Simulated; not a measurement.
A series of calculations on C₂H₆OSi

Part 1: Relaxation

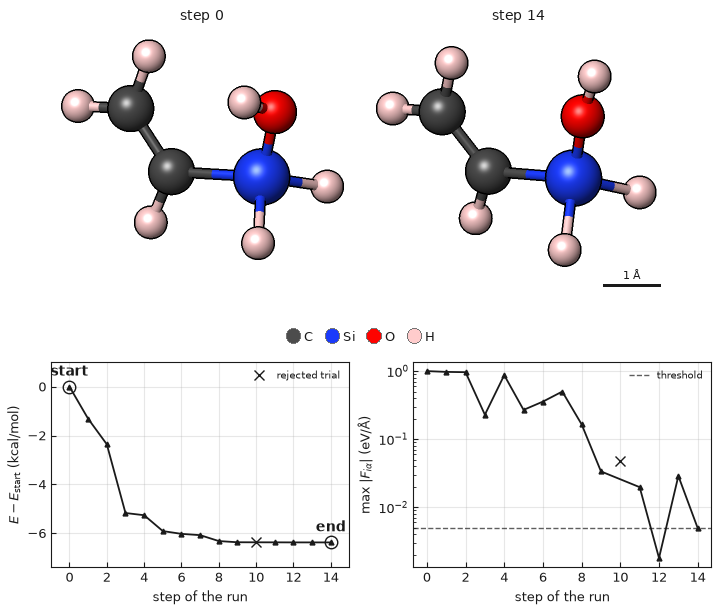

First and last geometry of a constrained relaxation of C2H6OSi, with the history of the run. A ball-and-stick model, seen at a tilt.

All numbers below come from an electronic-structure code, RKS PBE0-D4/def2-TZVP.

The input:
```yaml
crystal:
  periodic: [false, false, false]
  atoms:
    - {symbol: C, position_ang: [0.469443, 1.339171, -0.818765]}
    - {symbol: C, position_ang: [0.221410, 0.866240, 0.399709]}
    - {symbol: Si, position_ang: [-0.462414, -0.834230, 0.700699]}
    - {symbol: O, position_ang: [-0.529801, -1.547780, -0.445691]}
    - {symbol: H, position_ang: [0.269275, 0.747235, -1.707792]}
    - {symbol: H, position_ang: [0.873451, 2.333713, -0.985839]}
    - {symbol: H, position_ang: [0.435146, 1.506675, 1.255328]}
    - {symbol: H, position_ang: [0.393286, -1.520922, 1.710783]}
    - {symbol: H, position_ang: [-1.852468, -0.765663, 1.214577]}
    - {symbol: H, position_ang: [0.295495, -1.862176, -0.816179]}
basis:
  gaussian: {orbitals: def2-TZVP}
hamiltonian: {xc: pbe0, dispersion: d4}
relax: {f_tol: 0.005, max_steps: 200, constraints: [{distance: [2, 3]}]}
```

**Did the run converge, and what did it change?**

It converged. The largest move after the best rigid fit is that of H10, 0.76 Å. By element the largest moves are H 0.76 Å, O 0.24 Å, Si 0.10 Å, C 0.10 Å. Some distances before and after: Si3–H10 1.983 → 2.288 Å, Si3–H9 1.484 → 1.502 Å, O4–H10 0.958 → 0.941 Å, Si3–H8 1.491 → 1.502 Å. Among the angles between lasting bonds that change: Si3–O4–H10 117.3° → 172.5°, O4–Si3–H9 105.7° → 113.1°, C2–Si3–H9 111.0° → 106.3°. The energy falls by 6.38 kcal/mol in 13 accepted moves (14 points after the start). Largest force component: 1 eV/Å at the start, 0.005 eV/Å at the end. The line search rejected the trial step at point 10 of the run, counted from 0. The forces were under the threshold at step 12 (counted from 0), but the run went on from there.

```
step  E − E(0), kcal/mol  largest force component, eV/Å      note
   0                0.00                         1.0020          
   1               -1.31                         0.9754          
   2               -2.36                         0.9657          
   3               -5.17                         0.2294          
   4               -5.26                         0.8733          
   5               -5.91                         0.2700          
   6               -6.03                         0.3573          
   7               -6.08                         0.5016          
   8               -6.32                         0.1657          
   9               -6.37                         0.0337          
  10               -6.37                         0.0472  rejected
  11               -6.37                         0.0198          
  12               -6.38                         0.0018          
  13               -6.38                         0.0289          
  14               -6.38                         0.0050
```

Part 2: Relaxation

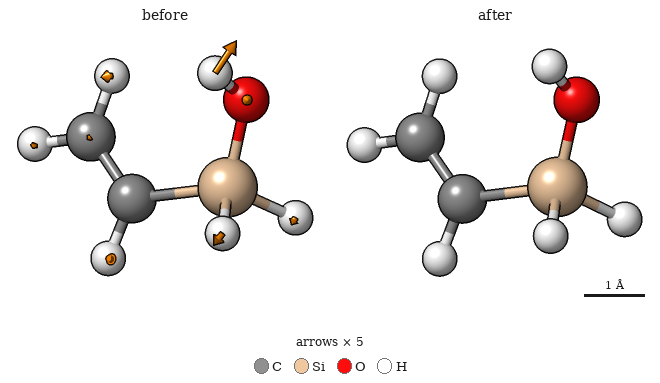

The structure of C$_{2}$H$_{6}$OSi before (left) and after (right) a constrained relaxation, at one scale. The orange arrows give the displacements, magnified 5 times.

Style: ball-and-stick. Shown at a tilt.

Computed with RKS PBE0-D4/def2-TZVP.

Input
```yaml
crystal:
  periodic: [false, false, false]
  atoms:
    - {symbol: C, position_ang: [0.469443, 1.339171, -0.818765]}
    - {symbol: C, position_ang: [0.221410, 0.866240, 0.399709]}
    - {symbol: Si, position_ang: [-0.462414, -0.834230, 0.700699]}
    - {symbol: O, position_ang: [-0.538374, -1.638557, -0.591533]}
    - {symbol: H, position_ang: [0.269275, 0.747235, -1.707792]}
    - {symbol: H, position_ang: [0.873451, 2.333713, -0.985839]}
    - {symbol: H, position_ang: [0.435146, 1.506675, 1.255328]}
    - {symbol: H, position_ang: [0.393286, -1.520922, 1.710783]}
    - {symbol: H, position_ang: [-1.852468, -0.765663, 1.214577]}
    - {symbol: H, position_ang: [0.286922, -1.952953, -0.962022]}
basis:
  gaussian: {orbitals: def2-TZVP}
hamiltonian: {xc: pbe0, dispersion: d4}
relax: {f_tol: 0.005, max_steps: 200, constraints: [{distance: [2, 3]}]}
```

Describe what moved and what it gained.

Answer. H10 moves most after the best rigid fit: 0.14 Å. By element the largest moves are H 0.14 Å, O 0.04 Å, C 0.02 Å, Si 0.01 Å. Among the contacts that change: C2–Si3 1.857 → 1.862 Å, Si3–H8 1.491 → 1.496 Å. Among the angles between lasting bonds that change: Si3–O4–H10 117.3° → 126.0°. Over 10 accepted moves (11 points after the start) the energy falls by 0.027 eV. Largest force component: 0.34 eV/Å at the start, 0.0031 eV/Å at the end. The line search rejected the trial step at point 6 of the run, counted from 0. The run took roughly 110 core-seconds on a shared host.

Part 3: Scan

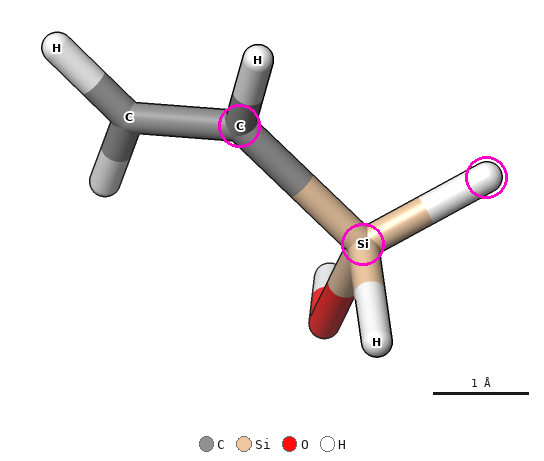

C2H6OSi: the H8–Si3–C2 angle is varied, with the rest of the molecule carried along rigidly. The picture shows the minimum geometry. The ringed atoms are those of the scanned coordinate. A stick model, seen onto the plane of the angle.

Levels of theory: CCSD(T), PBE0-D4, r2SCAN-D4, B3LYP-D4 (def2-TZVPP), on geometries moved rigidly from the minimum at PBE0-D4/def2-TZVP. Coupled cluster with a frozen core. Energies are counted from the PBE0-D4/def2-TZVP minimum geometry at the same level.

```xyz
10

C     0.4694    1.3392   -0.8188
C     0.2214    0.8662    0.3997
Si   -0.4624   -0.8342    0.7007
O    -0.5446   -1.7046   -0.6977
H     0.2693    0.7472   -1.7078
H     0.8735    2.3337   -0.9858
H     0.4351    1.5067    1.2553
H     0.3933   -1.5209    1.7108
H    -1.8525   -0.7657    1.2146
H     0.2807   -2.0190   -1.0681
```

Question: Predict the energy profile (the angle: 90.7, 95.2, 99.7, 104.2, 108.7, 113.2, 117.7, 122.2, 126.7°).

Answer: Energies in kJ/mol.

```csv
angle (°),CCSD(T),PBE0-D4,r2SCAN-D4,B3LYP-D4
90.7,26.2,25.1,25.1,25.7
95.2,14.6,13.9,14.0,14.3
99.7,6.4,6.1,6.1,6.3
104.2,1.6,1.5,1.5,1.6
108.7,0.0,0.0,0.0,0.0
113.2,1.6,1.5,1.5,1.5
117.7,6.2,5.9,6.0,6.0
122.2,13.8,13.3,13.3,13.4
126.7,24.3,23.5,23.5,23.7
```

With CCSD(T): the lowest computed point lies at the angle 108.7° (0.0 kJ/mol). The curvature at the lowest point is about 5.3 eV/rad². At 90.7° the levels give PBE0-D4 25.1 kJ/mol, r2SCAN-D4 25.1 kJ/mol, B3LYP-D4 25.7 kJ/mol, CCSD(T) 26.2 kJ/mol. Closest to CCSD(T) there is B3LYP-D4.

As a plot:

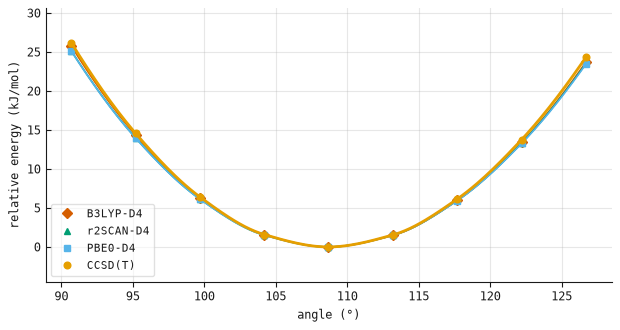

Part 4: Scan

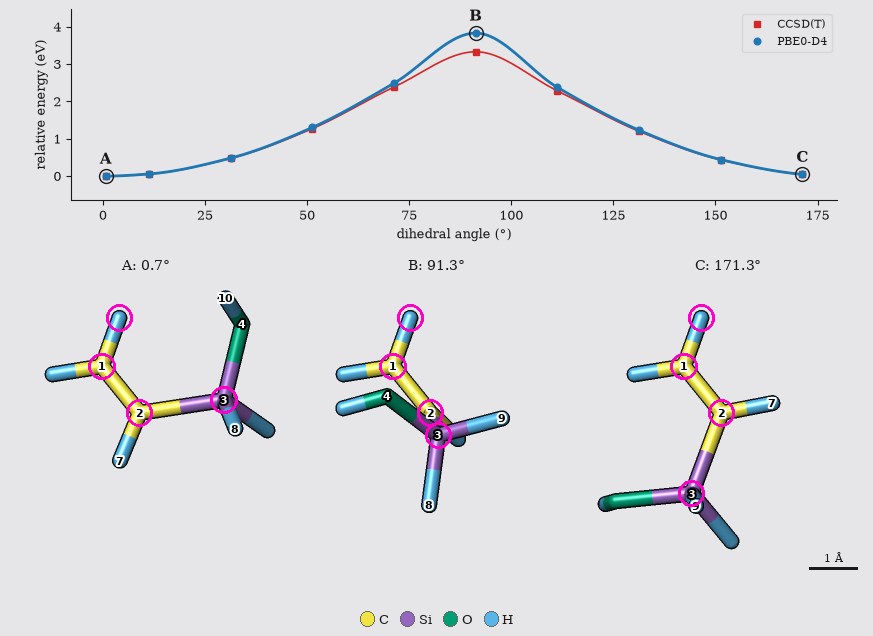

A scan of C2H6OSi: one H–C–C–Si dihedral angle is varied, with the rest of the molecule carried along rigidly. The lettered frames are marked on the plot, at the values of PBE0-D4. Style: stick. Shown at a tilt. The ringed atoms are those of the scanned coordinate.

Single-point energies from the program with PBE0-D4, CCSD(T) in the def2-TZVPP basis, on geometries moved rigidly from the minimum at PBE0-D4/def2-TZVP. Coupled cluster with a frozen core. Energies are counted from the PBE0-D4/def2-TZVP minimum geometry at the same level.

Question: What does the scan show?

Answer: With PBE0-D4: the lowest computed point lies at the dihedral 0.7° (0.000 eV). A local maximum lies at 91.3° (3.832 eV). The highest point, at 91.3°, lies 3.832 eV above the lowest and gives an upper estimate of the barrier to rotation, since the rotor is rigid. At 91.3° the levels give CCSD(T) 3.331 eV, PBE0-D4 3.832 eV. At 31.3° to 151.3° the mean-field solution behind CCSD(T) isn't stable (a lower one of broken symmetry exists), so those energies are less reliable. The T1 diagnostic reaches 0.075, so the single-reference result is less sure there.
